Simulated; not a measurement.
**H4O3Sn: molecular dynamics**

Aim: follow the molecule's vibrations and see whether its bonds hold. The start is relaxed first. Runs: 150 steps of 0.25 fs under a Langevin thermostat at 500 K; 150 steps of 0.5 fs under a Langevin thermostat, set from 200 K to 10 K by a schedule. SMILES of the start: [OH][SnH]([OH])[OH].

Program: an electronic-structure code. Level of theory: RHF/def2-SVP. These are calculated values, not measurements.

### 1 The structure to begin with

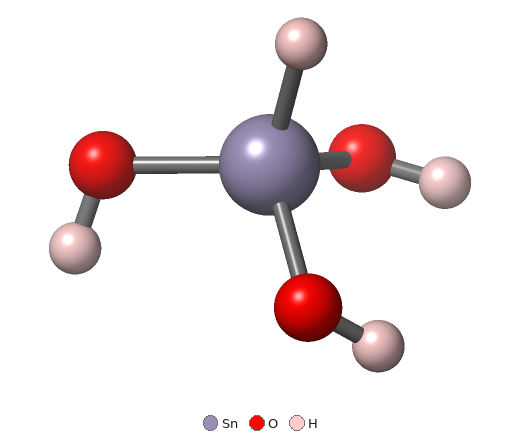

The starting structure, seen from a chosen angle (tin purple, oxygen red, hydrogen pink).

As a file:

```xyz
8

Sn    0.0000    0.0000    0.0000
O     0.0000    0.0000    1.9600
H    -0.9095   -0.2814    2.2971
O     1.8483    0.0000   -0.6527
H     2.1646   -0.9521   -0.7693
H    -0.8195    1.4198   -0.5794
O    -0.9232   -1.5994   -0.6527
H    -1.3778   -2.0650    0.1197
```

### 2 Relaxing the start

The input, input.yaml:

```yaml
crystal:
  periodic: [false, false, false]
  atoms:
    - { symbol: Sn, position_ang: [0.0, 0.0, 0.0] }
    - { symbol: O, position_ang: [0.0, 0.0, 1.96] }
    - { symbol: H, position_ang: [-0.9095, -0.2814, 2.2971] }
    - { symbol: O, position_ang: [1.8483, 0.0, -0.6527] }
    - { symbol: H, position_ang: [2.1646, -0.9521, -0.7693] }
    - { symbol: H, position_ang: [-0.8195, 1.4198, -0.5794] }
    - { symbol: O, position_ang: [-0.9232, -1.5994, -0.6527] }
    - { symbol: H, position_ang: [-1.3778, -2.065, 0.1197] }
basis:
  gaussian: { orbitals: def2-SVP }
hamiltonian:
  xc: hf
relax:
  f_tol: 0.02
  max_steps: 40
output:
  orbitals: {}
```

Started as:

```bash
dft run input.yaml --threads 1 --pin off --max-ram 2048MiB --backend cpu --events-out ev --progress --plain --runs-dir out
```

Output, shortened:

```text
Warning: RAYON_NUM_THREADS=1 ignored (pool sized by the plan → 1); use --threads N
[...]
Functional definition: HF
[...]
1007 factors; integrals over basis functions are off by at most 3.0e-4 eV
[...]
mean field -11975.35050160 eV, -440.0860137498 hartree, gradient 1.3e-5 eV, S^2 0.000000; 0 other end points of the search recorded, 0 dependent functions left out
[...]
reference -11975.35050160 eV, -440.0860137498 hartree; 25, 25 occupied and 63, 63 virtual orbitals, 1007 factors
relax step   1: F+E_penalty+E_count = -11975.35050160 eV  Δ(F+E_penalty+E_count) = +0.000e0 eV  max|allowed force component| = 3.288e0 eV/Å  Δτ_max = 0.0000 Å  (28 SCF iters, accepted)
[...]
relax step   4: F+E_penalty+E_count = -11975.84502741 eV  Δ(F+E_penalty+E_count) = -6.039e-2 eV  max|allowed force component| = 2.134e-1 eV/Å  Δτ_max = 0.1495 Å  (30 SCF iters, accepted)
[...]
relax step   7: F+E_penalty+E_count = -11975.85901368 eV  Δ(F+E_penalty+E_count) = -3.314e-3 eV  max|allowed force component| = 1.741e-1 eV/Å  Δτ_max = 0.1260 Å  (36 SCF iters, accepted)
[...]
relax step  10: F+E_penalty+E_count = -11975.87024204 eV  Δ(F+E_penalty+E_count) = -1.049e-2 eV  max|allowed force component| = 2.576e-1 eV/Å  Δτ_max = 0.0954 Å  (30 SCF iters, accepted)
[...]
relax step  11: F+E_penalty+E_count = -11975.86041052 eV  Δ(F+E_penalty+E_count) = +9.832e-3 eV  max|allowed force component| = 7.406e-1 eV/Å  Δτ_max = 0.0765 Å  (36 SCF iters, rejected (line search))
[...]
relax step  12: F+E_penalty+E_count = -11975.87487755 eV  Δ(F+E_penalty+E_count) = -4.636e-3 eV  max|allowed force component| = 1.717e-1 eV/Å  Δτ_max = 0.0383 Å  (25 SCF iters, accepted)
[...]
1007 factors; integrals over basis functions are off by at most 3.2e-4 eV
```

### 3 The output, continued: start relaxed

Output, continued, shortened:

```text
[...]
mean field -11975.88068935 eV, -440.1054977902 hartree, gradient 4.0e-5 eV, S^2 0.000000; 0 other end points of the search recorded, 0 dependent functions left out
[...]
reference -11975.88068935 eV, -440.1054977902 hartree; 25, 25 occupied and 63, 63 virtual orbitals, 1007 factors
relax step  13: F+E_penalty+E_count = -11975.88068935 eV  Δ(F+E_penalty+E_count) = -5.812e-3 eV  max|allowed force component| = 1.226e-1 eV/Å  Δτ_max = 0.0500 Å  (25 SCF iters, accepted)
[...]
relax step  15: F+E_penalty+E_count = -11975.89565424 eV  Δ(F+E_penalty+E_count) = -7.099e-3 eV  max|allowed force component| = 1.889e-1 eV/Å  Δτ_max = 0.1123 Å  (30 SCF iters, accepted)
[...]
relax step  17: F+E_penalty+E_count = -11975.90470018 eV  Δ(F+E_penalty+E_count) = -6.792e-3 eV  max|allowed force component| = 6.956e-2 eV/Å  Δτ_max = 0.0845 Å  (30 SCF iters, accepted)
[...]
reference -11975.90677326 eV, -440.1064563562 hartree; 25, 25 occupied and 63, 63 virtual orbitals, 1007 factors
Total energy: -11975.90677326 eV, -440.1064563562 hartree
Atom 0 at    -0.192856     0.036963    -0.035620 Å, force    -0.003987     0.014324    -0.006743 eV/Å
Atom 1 at     0.036268     0.254706     1.889673 Å, force    -0.002492     0.002097     0.003637 eV/Å
Atom 2 at    -0.432714    -0.338790     2.457035 Å, force     0.001225    -0.000392     0.003318 eV/Å
Atom 3 at     1.542613    -0.504374    -0.742543 Å, force     0.005075    -0.002145    -0.000566 eV/Å
Atom 4 at     2.247206    -0.629102    -0.124334 Å, force     0.002218     0.000293    -0.001816 eV/Å
Atom 5 at    -0.769358     1.439056    -0.773714 Å, force     0.003161    -0.008422     0.004654 eV/Å
Atom 6 at    -1.403569    -1.471380    -0.290050 Å, force    -0.002705    -0.004744    -0.000883 eV/Å
Atom 7 at    -1.044691    -2.265179    -0.657747 Å, force    -0.002496    -0.001012    -0.001603 eV/Å
Dipole moment:     0.031359    -0.099446     0.059857 e Å
```

It took 52 s on 1 thread of Arm Neoverse V1, shared host; peak memory 0.17 GiB.

Relaxation path:

| step | energy from step 1 (eV) | largest force component (eV/Å) |
| --- | --- | --- |
| 1 | 0.0000 | 3.2879 |
| 2 | -0.3654 | 2.0470 |
| 3 | -0.4341 | 1.5657 |
| 4 | -0.4945 | 0.2134 |
| 5 | -0.4952 | 0.4060 |
| 6 | -0.5052 | 0.2589 |
| 7 | -0.5085 | 0.1741 |
| 8 | -0.5093 | 0.4484 |
| 9x | -0.4718 | 1.1801 |
| 10 | -0.5197 | 0.2576 |
| 11x | -0.5099 | 0.7406 |
| 12 | -0.5244 | 0.1717 |
| 13 | -0.5302 | 0.1226 |
| 14 | -0.5381 | 0.0950 |
| 15 | -0.5452 | 0.1889 |
| 16 | -0.5474 | 0.1583 |
| 17 | -0.5542 | 0.0696 |
| 18x | -0.5370 | 0.8112 |
| 19 | -0.5553 | 0.0385 |
| 20 | -0.5560 | 0.0674 |
| 21 | -0.5563 | 0.0143 |

Step 1 is the start. 3 steps were tried and not accepted (9, 11, 18; marked x where the table lists them).

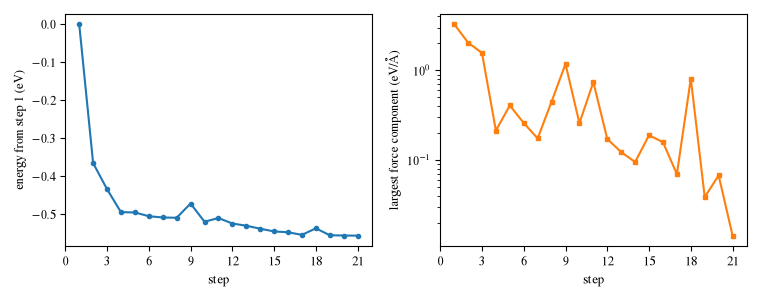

Energy and largest force along the relaxation.

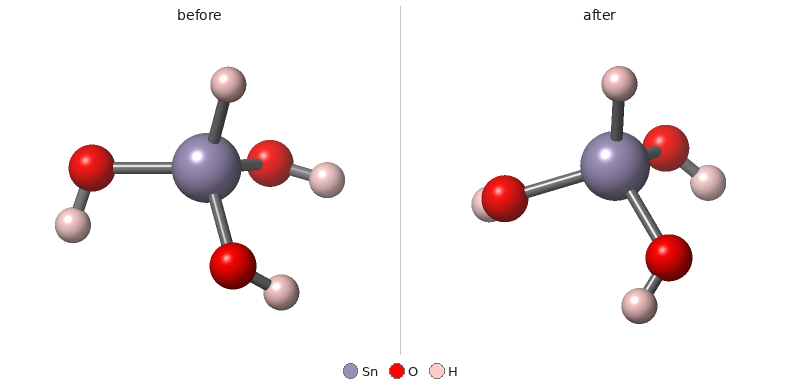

The structure before (left) and after (right), drawn at the same scale.

After: Bond lengths: Sn1–O2 1.951 Å, O2–H3 0.946 Å, Sn1–O4 1.951 Å, O4–H5 0.946 Å, Sn1–H6 1.686 Å, Sn1–O7 1.951 Å, O7–H8 0.946 Å. Angles: Sn1–O2–H3 117.6°, O2–Sn1–O4 106.5°, O2–Sn1–H6 112.3°, O2–Sn1–O7 106.7°, O4–Sn1–H6 112.1°, O4–Sn1–O7 106.9°, H6–Sn1–O7 111.9°, Sn1–O4–H5 117.6°, Sn1–O7–H8 117.7°.

### 4 Run 1

150 steps of 0.25 fs under a Langevin thermostat at 500 K, from the relaxed start.

The input, input.yaml:

```yaml
crystal:
  periodic: [false, false, false]
  atoms:
    - { symbol: Sn, position_ang: [-0.192856, 0.036963, -0.03562] }
    - { symbol: O, position_ang: [0.036268, 0.254706, 1.889673] }
    - { symbol: H, position_ang: [-0.432714, -0.33879, 2.457035] }
    - { symbol: O, position_ang: [1.542613, -0.504374, -0.742543] }
    - { symbol: H, position_ang: [2.247206, -0.629102, -0.124334] }
    - { symbol: H, position_ang: [-0.769358, 1.439056, -0.773714] }
    - { symbol: O, position_ang: [-1.403569, -1.47138, -0.29005] }
    - { symbol: H, position_ang: [-1.044691, -2.265179, -0.657747] }
basis:
  gaussian: { orbitals: def2-SVP }
hamiltonian:
  xc: hf
md:
  timestep: 0.25
  n_steps: 150
  ensemble: nvt_langevin
  temperature: 500.0
  initial_velocities: maxwell_boltzmann
  seed: 284494
  friction: 0.05
```

Started as:

```bash
dft run input.yaml --threads 1 --pin off --max-ram 2048MiB --backend cpu --events-out ev --progress --plain --runs-dir out
```

Output, shortened:

```text
Warning: RAYON_NUM_THREADS=1 ignored (pool sized by the plan → 1); use --threads N
[...]
Functional definition: HF
[...]
1009 factors; integrals over basis functions are off by at most 2.5e-4 eV
[...]
mean field -11975.90680130 eV, -440.1064573867 hartree, gradient 1.9e-5 eV, S^2 0.000000; 0 other end points of the search recorded, 0 dependent functions left out
[...]
reference -11975.90680130 eV, -440.1064573867 hartree; 25, 25 occupied and 63, 63 virtual orbitals, 1009 factors
md step     0: t =     0.00 fs  T =   437.5 K  F+E_penalty+E_count = -11975.90680130 eV  E_kin = 0.452410 eV  (28 SCF iters)
[...]
md step    18: t =     4.50 fs  T =   274.9 K  F+E_penalty+E_count = -11975.79851932 eV  E_kin = 0.284258 eV  (60 SCF iters)
[...]
md step    36: t =     9.00 fs  T =   267.2 K  F+E_penalty+E_count = -11975.77551181 eV  E_kin = 0.276277 eV  (25 SCF iters)
[...]
md step    54: t =    13.50 fs  T =   254.2 K  F+E_penalty+E_count = -11975.74961648 eV  E_kin = 0.262912 eV  (25 SCF iters)
[...]
md step    72: t =    18.00 fs  T =   316.6 K  F+E_penalty+E_count = -11975.78442767 eV  E_kin = 0.327432 eV  (25 SCF iters)
md step    73: t =    18.25 fs  T =   293.3 K  F+E_penalty+E_count = -11975.77722300 eV  E_kin = 0.303317 eV  (38 SCF iters)
md step    74: t =    18.50 fs  T =   266.9 K  F+E_penalty+E_count = -11975.76771766 eV  E_kin = 0.275996 eV  (38 SCF iters)
```

### 5 The output, continued: dynamics from the start

Output, continued, shortened:

```text
md step    75: t =    18.75 fs  T =   301.2 K  F+E_penalty+E_count = -11975.75754030 eV  E_kin = 0.311497 eV  (37 SCF iters)
[...]
md step    94: t =    23.50 fs  T =   284.2 K  F+E_penalty+E_count = -11975.63066265 eV  E_kin = 0.293926 eV  (38 SCF iters)
[...]
md step   113: t =    28.25 fs  T =   268.4 K  F+E_penalty+E_count = -11975.62323097 eV  E_kin = 0.277550 eV  (38 SCF iters)
[...]
md step   132: t =    33.00 fs  T =   334.8 K  F+E_penalty+E_count = -11975.65897503 eV  E_kin = 0.346162 eV  (25 SCF iters)
[...]
md step   149: t =    37.25 fs  T =   411.9 K  F+E_penalty+E_count = -11975.65555922 eV  E_kin = 0.425955 eV  (26 SCF iters)
[...]
md step   150: t =    37.50 fs  T =   426.1 K  F+E_penalty+E_count = -11975.63086578 eV  E_kin = 0.440651 eV  (30 SCF iters)
Total energy: -11975.63086578 eV, -440.0963169433 hartree
Atom 0 at    -0.160596     0.046295    -0.036457 Å, force    -0.338559    -0.975343     1.115190 eV/Å
Atom 1 at     0.011149     0.045600     1.915694 Å, force     0.111014    -0.097496    -0.192920 eV/Å
Atom 2 at    -0.320709    -0.787429     2.214199 Å, force    -0.035991     0.002850     0.452362 eV/Å
Atom 3 at     1.497703    -0.506617    -0.797710 Å, force     0.399684     0.835220    -1.072593 eV/Å
Atom 4 at     1.965915    -1.199338    -0.399246 Å, force     0.689430    -0.838897     0.532685 eV/Å
Atom 5 at    -0.911087     1.370159    -0.524555 Å, force    -0.442198     1.442009    -0.703508 eV/Å
Atom 6 at    -1.337325    -1.469361    -0.322142 Å, force    -0.740822     0.490677     0.129248 eV/Å
Atom 7 at    -0.997762    -2.315285    -0.501843 Å, force     0.357443    -0.859020    -0.260465 eV/Å
Dipole moment:     0.102892    -0.233876    -0.117453 e Å
```

It took 5.6 min on 1 thread of Arm Neoverse V1, shared host; peak memory 0.17 GiB.

### 6 The trajectory

The trajectory, every 6 steps (energies from step 0):

| time (fs) | T (K) | potential energy change (meV/atom) |
| --- | --- | --- |
| 0.0 | 438 | 0.0 |
| 1.5 | 467 | 8.4 |
| 3.0 | 501 | 7.0 |
| 4.5 | 275 | 13.5 |
| 6.0 | 207 | 16.2 |
| 7.5 | 311 | 16.2 |
| 9.0 | 267 | 16.4 |
| 10.5 | 419 | 18.2 |
| 12.0 | 351 | 21.4 |
| 13.5 | 254 | 19.6 |
| 15.0 | 265 | 24.7 |
| 16.5 | 351 | 20.0 |
| 18.0 | 317 | 15.3 |
| 19.5 | 306 | 20.1 |
| 21.0 | 348 | 20.9 |
| 22.5 | 307 | 34.7 |
| 24.0 | 259 | 31.6 |
| 25.5 | 259 | 30.6 |
| 27.0 | 238 | 33.6 |
| 28.5 | 254 | 36.8 |
| 30.0 | 138 | 47.8 |
| 31.5 | 293 | 36.7 |
| 33.0 | 335 | 31.0 |
| 34.5 | 443 | 33.2 |
| 36.0 | 526 | 23.2 |
| 37.5 | 426 | 34.5 |

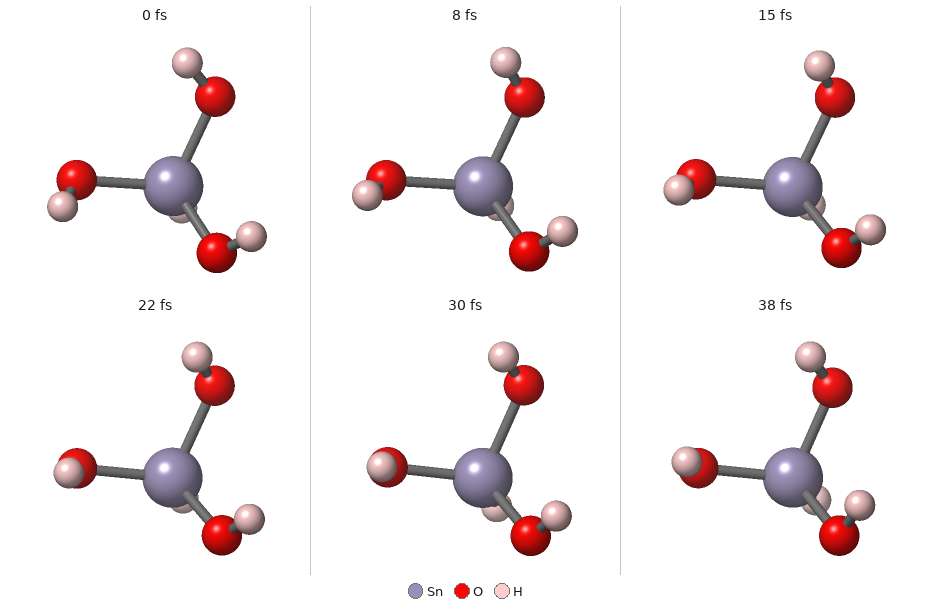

The system at six times, viewed from a chosen angle. Sticks join atoms within a bonding distance in each frame.

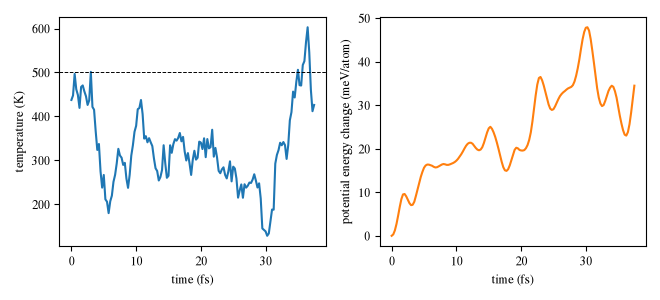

Traces against time; each panel has its own scale. The dashed line is the set temperature.

[end of part 1 of 2]
